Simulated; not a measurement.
# Rb2Cr: one candidate structure, part 2 of 2

Aim: relax Rb2Cr from this start, cadmium chloride type (R-3m, No. 166), and see where it ends.

DFT PBE, scalar-relativistic, plane waves, PAW. The steps go on from the part before.

### 4 Relaxing cell and atoms

input.yaml reads:

```yaml
crystal:
  lattice:
    - [2.6419196967, 1.5253130481, 7.7948942589]
    - [-2.6419196967, 1.5253130481, 7.7948942589]
    - [0.0, -3.0506260962, 7.7948942589]
  atoms:
    - { symbol: Rb, position: [0.7554792428, 0.7554792428, 0.7554792428] }
    - { symbol: Rb, position: [0.2445207572, 0.2445207572, 0.2445207572] }
    - { symbol: Cr, position: [0.0, 0.0, 0.0], spin: 5.23 }
basis:
  ecutwfc: 420
kpoints:
  mp_grid: { grid: [12, 12, 12] }
hamiltonian:
  xc: pbe
scf:
  occupations: { method: gaussian, width: 0.1 }
output:
  forces: true
  stress: true
  eigenvalues: true
  populations: true
magnetization:
  spin_polarized: true
relax:
  adjacent_minimum: "off"
  f_tol: 0.01
  max_steps: 80
  cell: { stress_tol: 0.05 }
```

Launch:

```bash
dft run input.yaml --threads 1 --pin off --max-ram 2560MiB --backend cpu --events-out ev --progress --plain --runs-dir out
```

Log:

```text
Warning: RAYON_NUM_THREADS=1 ignored (pool sized by the plan → 1); use --threads N
basis.fft_grid_basis auto: the FFT boxes are laid along the combinations [[1, 0, -1], [0, 1, -1], [0, 0, 1]] of the cell's own vectors, 5.284, 5.284 and 8.371 Å long. The dense box has 36×36×60 points. Along the cell's own vectors, as sized, it would have 60×60×60, 2.78 times as many. Of the 12 symmetry operations that the crystal satisfies within crystal.symmetry.tolerance (time reversal apart; of a slab, those that keep its plane) the dense box along the cell's own vectors carries 12, and the one as laid loses 8 of those. basis.fft_grid_basis: typed keeps the cell's own vectors: state it where this run's energies or levels are differenced outside the engine with another run's, or held beside a run that keeps those vectors.
Engine: dft, aarch64-unknown-linux-gnu
Pseudopotentials: kind: paw
Pseudopotential: Rb, paw, valence charge 9, recommended cutoff 420 eV (normal), Rb.paw
Pseudopotential: Cr, paw, valence charge 14, recommended cutoff 420 eV (normal), Cr.paw
Functional definition: PBE
  parameter kappa = 0.804
  parameter beta = 0.06672455060314922
  exchange = pbe_x(kappa = kappa, mu = beta*pi^2/3)
  correlation = pbe_c(beta = beta)
Crystal: 3 atoms, lattice volume = 188.469 Å³
Basis set: ecut = 420 eV, 3693 PW (Γ), FFT grids on a1−a3, a2−a3, a3, exchange–correlation on 72×72×120 points (8 copies of the dense FFT grid, shifted against one another)
Bands: 23, of which v1, the nominal top of the filled ones, is band 16 counted from 1 (15 counted from 0)
Symmetry: 12 space group operations
Space group: R-3m (ITA 166), of the structure as read, at distance tolerance 5.7e-5 Å
Magnetic group: BNS 166.97 (UNI 1327), of the structure as read, at distance tolerance 5.7e-5 Å
k-points: 189 of 1728
Non-local potential: Rb, projectors of the file, l = 0: 3, l = 1: 2, l = 2: 2
Non-local potential: Cr, projectors of the file, l = 0: 3, l = 1: 2, l = 2: 3, l = 3: 1
PAW form: soft (Blöchl's): semilocal exchange-correlation on the pseudo side does not see the compensation charge
PAW one-centre angular grid: Rb, 110 points (default); XC on 64 Gauss nodes
PAW one-centre angular grid: Cr, 590 points (default); XC on 64 Gauss nodes
Initial density: superposition of atomic densities (chi_scale 0.1, normalization cell, long waves kept (reshape's long-wave potential 0.03 eV rms))
Starting moments: Σ|m| = 5.23 μB on 1 of 3 sites
Initial wavefunctions: pseudopotential atomic-orbital guess
Functional: x = pbe(κ = 0.804, μ = 0.2195149727645171), c = pbe(β = 0.06672455060314922)
SCF iter   1: F=—  HF=-9909.615419 eV  |F-HF|=—  |Δ(HF+E_count)|=         —  Δρ=2.42e-2 (↑2.42e-2 ↓4.51e-3)  dr2=2.08e0  dr2_m=1.80e-1  M=5.320 μB ∫|m|=5.320 μB  β_m=0.30  ethr=3.10e-3  ⟨swp⟩=6.7  Hψ=44042  notcnv=0
Mixer restart at iter 1: flushing history
preconditioner: auto → Kerker (q_TF=auto, 2.030 Å⁻¹)  [metal: Δε(μ)=0.008 eV  Ē_g=2.998 eV  σ=0.100 eV  W_gap=0.04  n_scr=28 (ndim 8)  ℏωp=7.7 eV  f_vac=0.000  D(μ)=2.00/eV (n_scr^D=2)]
spin=Collinear: Kerker preconditioning applied to the charge; magnetization (m = ρ↑ − ρ↓) channel mixes plain (no charge-response kernel on spin).
SCF iter   2: F=—  HF=-9909.590807 eV  |F-HF|=—  |Δ(HF+E_count)|=   2.46e-2  Δρ=5.25e-3 (↑5.25e-3 ↓3.81e-3)  dr2=2.76e-1  dr2_m=1.50e-3  M=5.388 μB ∫|m|=5.388 μB  β_m=0.34  ethr=3.10e-3  ⟨swp⟩=2.7  Hψ=15776  notcnv=0  defer=455
SCF iter   3: F=—  HF=-9909.561845 eV  |F-HF|=—  |Δ(HF+E_count)|=         —  Δρ=3.46e-3 (↑3.46e-3 ↓2.72e-3)  dr2=6.32e-2  dr2_m=5.39e-3  M=5.417 μB ∫|m|=5.417 μB  β_m=0.34  ethr=8.62e-4  ⟨swp⟩=2.6  Hψ=12667  notcnv=0  defer=455
Mixer restart at iter 3: flushing history
SCF iter   4: F=—  HF=-9909.551829 eV  |F-HF|=—  |Δ(HF+E_count)|=   1.00e-2  Δρ=2.68e-3 (↑2.68e-3 ↓2.00e-3)  dr2=3.33e-2  dr2_m=3.85e-3  M=5.428 μB ∫|m|=5.428 μB  β_m=0.67  ethr=1.98e-4  ⟨swp⟩=1.5  Hψ=10817  notcnv=0  defer=455
SCF iter   5: F=—  HF=-9909.552007 eV  |F-HF|=—  |Δ(HF+E_count)|=   1.78e-4  Δρ=5.36e-4 (↑5.36e-4 ↓4.74e-4)  dr2=8.79e-3  dr2_m=1.00e-4  M=5.444 μB ∫|m|=5.444 μB  β_m=0.84  ethr=1.04e-4  ⟨swp⟩=2.5  Hψ=16550  notcnv=0  defer=455
SCF iter   6: F=—  HF=-9909.552627 eV  |F-HF|=—  |Δ(HF+E_count)|=   6.20e-4  Δρ=5.05e-4 (↑5.05e-4 ↓2.67e-4)  dr2=3.81e-3  dr2_m=7.40e-5  M=5.439 μB ∫|m|=5.439 μB  β_m=0.90  ethr=2.75e-5  ⟨swp⟩=1.7  Hψ=9056  notcnv=0  defer=453
SCF iter   7: F=—  HF=-9909.552828 eV  |F-HF|=—  |Δ(HF+E_count)|=   2.01e-4  Δρ=1.10e-3 (↑1.10e-3 ↓1.55e-4)  dr2=2.48e-3  dr2_m=4.63e-4  M=5.430 μB ∫|m|=5.430 μB  β_m=0.78  ethr=1.19e-5  ⟨swp⟩=2.0  Hψ=15680  notcnv=0  defer=454
SCF iter   8: F=—  HF=-9909.552522 eV  |F-HF|=—  |Δ(HF+E_count)|=   3.06e-4  Δρ=9.44e-5 (↑9.44e-5 ↓5.90e-5)  dr2=7.08e-5  dr2_m=1.07e-6  M=5.430 μB ∫|m|=5.430 μB  β_m=0.89  ethr=7.74e-6  ⟨swp⟩=2.2  Hψ=12388  notcnv=0  defer=451
SCF iter   9: F=—  HF=-9909.552537 eV  |F-HF|=—  |Δ(HF+E_count)|=   1.46e-5  Δρ=5.41e-5 (↑5.41e-5 ↓2.38e-5)  dr2=1.27e-5  dr2_m=1.23e-6  M=5.430 μB ∫|m|=5.430 μB  β_m=0.94  ethr=2.21e-7  ⟨swp⟩=2.1  Hψ=10638  notcnv=0  defer=448
SCF iter  10: F=—  HF=-9909.552549 eV  |F-HF|=—  |Δ(HF+E_count)|=   1.23e-5  Δρ=2.09e-5 (↑2.09e-5 ↓9.11e-6)  dr2=2.68e-6  dr2_m=1.29e-7  M=5.429 μB ∫|m|=5.429 μB  β_m=0.97  ethr=3.98e-8  ⟨swp⟩=2.0  Hψ=10295  notcnv=0  defer=448
SCF iter  11: F=—  HF=-9909.552551 eV  |F-HF|=—  |Δ(HF+E_count)|=   1.73e-6  Δρ=9.55e-6 (↑9.55e-6 ↓4.04e-6)  dr2=5.47e-7  dr2_m=2.30e-8  M=5.429 μB ∫|m|=5.429 μB  β_m=0.99  ethr=8.38e-9  ⟨swp⟩=2.0  Hψ=10183  notcnv=0  defer=448
SCF iter  12: F=-9909.552551 eV  HF=-9909.552551 eV  |F-HF|=2.65e-9  |Δ(HF+E_count)|=   2.10e-7  Δρ=1.80e-6 (↑1.80e-6 ↓8.93e-7)  dr2=2.49e-8  dr2_m=1.28e-9  M=5.429 μB ∫|m|=5.429 μB  ethr=3.13e-10  ⟨swp⟩=7.1  Hψ=42926  notcnv=0
SCF 1 converged in 12 iterations: F = -9909.552551 eV  dr2 = 2.49e-8
relax step   1: F+E_penalty+E_count = -9909.55255080 eV  Δ(F+E_penalty+E_count) = +0.000e0 eV  max|allowed force component| = 4.456e-3 eV/Å  Δτ_max = 0.0000 Å  P = +0.251 GPa  Ω = 188.469 Å³  (12 SCF iters, dr2 threshold 1.00e-7 eV, accepted)
[... from here on, the SCF cycles and remarks between the steps are left out ...]
relax step   2: F+E_penalty+E_count = -9909.55594157 eV  Δ(F+E_penalty+E_count) = -3.391e-3 eV  max|allowed force component| = 1.169e-2 eV/Å  Δτ_max = 0.0180 Å  P = +0.203 GPa  Ω = 191.096 Å³  energy of the carried Pulay correction = -7.265e-5 eV  (7 SCF iters, dr2 threshold 1.83e-7 eV, accepted)
relax step   3: F+E_penalty+E_count = -9909.55980472 eV  Δ(F+E_penalty+E_count) = -3.863e-3 eV  max|allowed force component| = 3.740e-2 eV/Å  Δτ_max = 0.0052 Å  P = -0.070 GPa  Ω = 201.782 Å³  energy of the carried Pulay correction = -3.582e-4 eV  (10 SCF iters, dr2 threshold 1.22e-7 eV, accepted)
relax step   4: F+E_penalty+E_count = -9909.56137911 eV  Δ(F+E_penalty+E_count) = -1.574e-3 eV  max|allowed force component| = 5.991e-3 eV/Å  Δτ_max = 0.0460 Å  P = -0.006 GPa  Ω = 201.577 Å³  energy of the carried Pulay correction = -3.528e-4 eV  (7 SCF iters, dr2 threshold 8.74e-8 eV, accepted)
relax step   5: F+E_penalty+E_count = -9909.56149895 eV  Δ(F+E_penalty+E_count) = -1.198e-4 eV  max|allowed force component| = 5.993e-4 eV/Å  Δτ_max = 0.0087 Å  P = -0.003 GPa  Ω = 200.923 Å³  energy of the carried Pulay correction = -3.358e-4 eV  (9 SCF iters, accepted)
relax step   6: F+E_penalty+E_count = -9909.56158178 eV  Δ(F+E_penalty+E_count) = -8.283e-5 eV  max|allowed force component| = 1.598e-3 eV/Å  Δτ_max = 0.0040 Å  P = -0.000 GPa  Ω = 200.555 Å³  energy of the carried Pulay correction = -3.262e-4 eV  (9 SCF iters, accepted)
relax step   7: F+E_penalty+E_count = -9909.56198666 eV  Δ(F+E_penalty+E_count) = -4.049e-4 eV  max|allowed force component| = 8.656e-3 eV/Å  Δτ_max = 0.0130 Å  P = +0.009 GPa  Ω = 199.325 Å³  energy of the carried Pulay correction = -2.941e-4 eV  (10 SCF iters, accepted)
relax step   8: F+E_penalty+E_count = -9909.56243297 eV  Δ(F+E_penalty+E_count) = -4.463e-4 eV  max|allowed force component| = 8.645e-3 eV/Å  Δτ_max = 0.0000 Å  P = +0.014 GPa  Ω = 199.325 Å³  stress off target by 3.61e-2 GPa  SCF on the basis re-selected at this cell (its energy is not comparable with the rows above)  (10 SCF iters)
basis re-selected at this cell: Δ(F+E_penalty+E_count) = -4.463e-4 eV, ΔP = +0.005 GPa vs the last step (what re-selecting the basis moved, of the pressure what is left beyond the Pulay correction that the steps carried, after the strain that the cell walked since its last selection, with what the two solves' SCF thresholds leave and, on support functions, any second-order correction that the steps lacked; it is no measure of the basis error at this ecutwfc). The dense FFT grid was sized anew with the basis: this SCF ran on 40×40×60 points, the steps before it on 36×36×60, so part of this shift can come from that change (see relax.cell in the input reference). This SCF's stress stands 3.61e-2 GPa from its target on what of the cell is left free (relax.cell.stress_tol is 5.00e-2 GPa) and its largest allowed force component is 8.65e-3 eV/Å (relax.f_tol is 1.00e-2 eV/Å): within both
SCF converged after 10 iterations
Magnetization: 5.4679 μB (18.7339 up, 13.2661 down)
Absolute magnetization: 5.4679 μB (∫|ρ↑−ρ↓|, with the PAW one-centre terms)
Spin contamination: 0.0337 ħ² per cell (⟨S²⟩ above its minimum at these occupations)
Per-site moments (μB) at R_I (Å): [(0.044824777103585865, 1.5441492567565105), (0.04482477710358509, 1.5441492567565116), (4.775235191897589, 1.5441492567565105)]
Free energy (F): -9909.562433 eV
Harris-Foulkes:  -9909.562433 eV  (|F-HF|=7.28e-11)
Internal energy: -9909.551399 eV  (E = F + TS)
E sigma→0 (E₀):  -9909.556916 eV
Entropy (-TS):   -0.011034 eV (-3.678 meV/atom)
Fermi energy:    2.602709 eV
--- Per-component energies (eV) ---
  E_band       = -579.567072
  E_kinetic    = 724.301968
  E_local      = -4170.693493  (includes V_loc(G=0)·N_el)
  E_nonlocal   = 437.329265
  E_hartree    = 1600.242255
  E_xc         = -394.335122
  E_vxc        = -443.220710  (∫ρ·V_xc dr)
  E_paw        = -6440.290369  (= ΣΔE_a)
  E_vpaw       = -327.769100  (= ΣTr[D̂ρ^β])
  E_aug_tail   = 0.000375  (compensation charges beyond the density's cutoff)
  E_ewald      = -1666.106279
  E_smearing   = -0.011034  (= −TS)
  E_closure    = -0.000000  (closes the sum)
  Σ components = -9909.562433   (vs F -9909.562433, Δ=0.00e0)
--- Forces (eV/Å), atoms counted from 1 ---
  atom   1  Rb     0.00000000    -0.00000000    -0.00864525
  atom   2  Rb    -0.00000000     0.00000000     0.00864525
  atom   3  Cr    -0.00000000     0.00000000    -0.00000000
  max |Σ_I F_I| component: 1.73e-18 eV/Å
--- Stress (GPa, compression-positive) ---
        0.036093      -0.000000      -0.000000
       -0.000000       0.036093      -0.000000
        0.000000      -0.000000      -0.029349
  P = ⅓ Tr σ = 0.0143 GPa (0.143 kbar)
--- Band table (eV; the first three rows and the last of 378) ---
  k-point 0 ↑: bands = ["-69.5958", "-41.0221", "-41.0221", "-41.0144", "-25.8775", "-25.8727", "-10.0487", "-9.9642", "-9.9642", "-9.9452", "-9.9421", "-9.9421", "-0.4066", "1.5095", "1.5361", "1.5361", "1.5953", "1.5953", "2.4807", "3.0274", "4.7232", "4.7232", "6.1565"]
  k-point 1 ↑: bands = ["-69.5958", "-41.0221", "-41.0221", "-41.0144", "-25.8774", "-25.8727", "-10.0465", "-9.9666", "-9.9645", "-9.9464", "-9.9453", "-9.9430", "-0.3543", "1.5150", "1.5343", "1.5428", "1.5852", "1.5976", "2.5228", "3.0528", "4.5606", "4.7186", "5.9872"]
  k-point 2 ↑: bands = ["-69.5958", "-41.0222", "-41.0221", "-41.0144", "-25.8770", "-25.8728", "-10.0402", "-9.9730", "-9.9655", "-9.9543", "-9.9500", "-9.9456", "-0.2022", "1.5178", "1.5367", "1.5603", "1.5683", "1.6054", "2.6311", "3.1225", "4.1995", "4.6977", "5.6191"]
  k-point 188 ↓: bands = ["-65.3699", "-36.8490", "-36.8490", "-36.8414", "-25.8577", "-25.8558", "-9.9878", "-9.9672", "-9.9391", "-9.9391", "-9.9322", "-9.9322", "0.8689", "1.5617", "4.2745", "4.7192", "4.7192", "4.8154", "4.8154", "5.4428", "5.6819", "5.6819", "6.3987"]
--- Relaxed structure (7 steps of the walk, 7 accepted, 1 SCFs on fresh bases) ---
  F+E_penalty+E_count = -9909.56243297 eV   max|allowed force component| = 8.645e-3 eV/Å   (the final SCF, on the basis selected at the relaxed cell)
  cell:  # Å, volume = 199.3251 Å³
    - [2.7111121788744255, 1.5652613462764218, 7.828459364225648]
    - [-2.7111121788744255, 1.5652613462764218, 7.828459364225648]
    - [1.884798220596414e-36, -3.130522692552843, 7.828459364225648]
  atoms:
    - { symbol: Rb, position: [0.7540620520977256, 0.7540620520977256, 0.7540620520977256] }
    - { symbol: Rb, position: [0.2459379479022742, 0.2459379479022742, 0.2459379479022742] }
    - { symbol: Cr, position: [-2.472734670726788e-20, -2.4727346707267745e-20, -2.4727346707267866e-20] }
--- Löwdin populations: 3 sites ---
  site symbol       q [e]    m [muB]
     0     Rb      8.7899     0.1157
     1     Rb      8.7899     0.1157
     2     Cr     14.2877     5.1539
  spilling = 0.004140 (of n_electrons = 32.000000)
```

Run time: 12 min. Hardware: 1 thread of Arm Neoverse V2, shared host; peak memory 1.3 GiB.

The steps of the relaxation:

```csv
step,energy from step 1 (eV/cell),largest force component (eV/Å),pressure (GPa),volume (Å³)
1,0.0000,0.0045,0.25,188.47
2,-0.0034,0.0117,0.20,191.10
3,-0.0073,0.0374,-0.07,201.78
4,-0.0088,0.0060,-0.01,201.58
5,-0.0089,0.0006,0.00,200.92
6,-0.0090,0.0016,0.00,200.56
7,-0.0094,0.0087,0.01,199.33
8,-0.0099,0.0086,0.01,199.33
```

Step 1 is the start. Step 8 repeats the geometry before it on a plane-wave basis chosen anew for that cell, so its energy need not be comparable with the rows above.

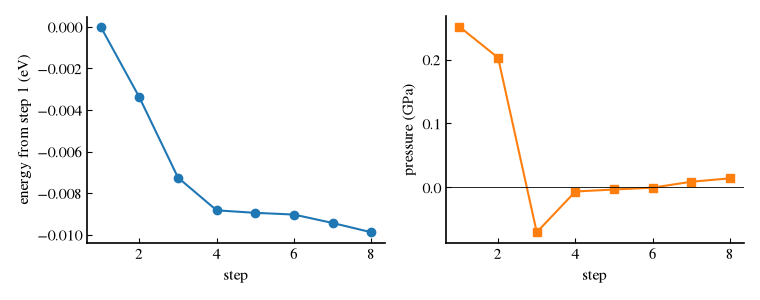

Energy and pressure along the relaxation.

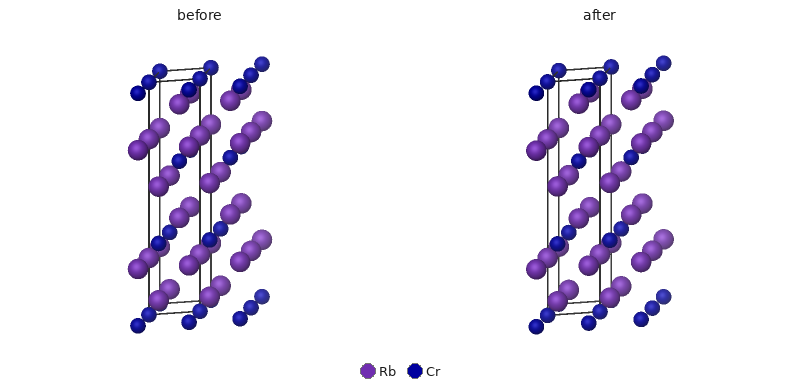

Before and after, at one scale. The change is too small to see at this scale.

Lengths and angles in the start's conventional setting:

|  | before | after | change |
| --- | --- | --- | --- |
| a (Å) | 5.284 | 5.422 | +2.6 % |
| b (Å) | 5.284 | 5.422 | +2.6 % |
| c (Å) | 23.385 | 23.485 | +0.4 % |
| volume (Å³/atom) | 62.82 | 66.44 | +5.8 % |
| shortest distance (Å) | 3.690 | 3.743 | +1.4 % |
| space group (0.01 Å) | R-3m | R-3m | same |

The run keeps the 12 symmetry operations of the start, so it could not have lowered the symmetry.

Per atom:

```tsv
atom	moment in the atom's sphere (μB)	Löwdin electrons
Rb1	0.04	8.79
Rb2	0.04	8.79
Cr3	4.78	14.29
```

### 5 Results

What follows sums up all 2 parts. Changes of volume or cell count from the first structure of part 1.

Formation energies count from the elements, computed with the same settings in runs not shown here.

| quantity | value |
| --- | --- |
| cell (conventional) | a = 5.422 Å, b = 5.422 Å, c = 23.485 Å, α = 90.00°, β = 90.00°, γ = 120.00° |
| space group | R-3m (No. 166) |
| volume | 66.44 Å³/atom |
| gap on the mesh | none (metal) |
| formation energy from the elements | +0.964 eV/atom |
| largest moment | 4.78 μB |

In words: The space group stayed R-3m, and from the first guess the volume went from 32.35 to 66.44 Å³/atom. The formation energy of +0.96 eV/atom is positive, so the elements lie lower than this structure; another structure of the compound can lie lower.
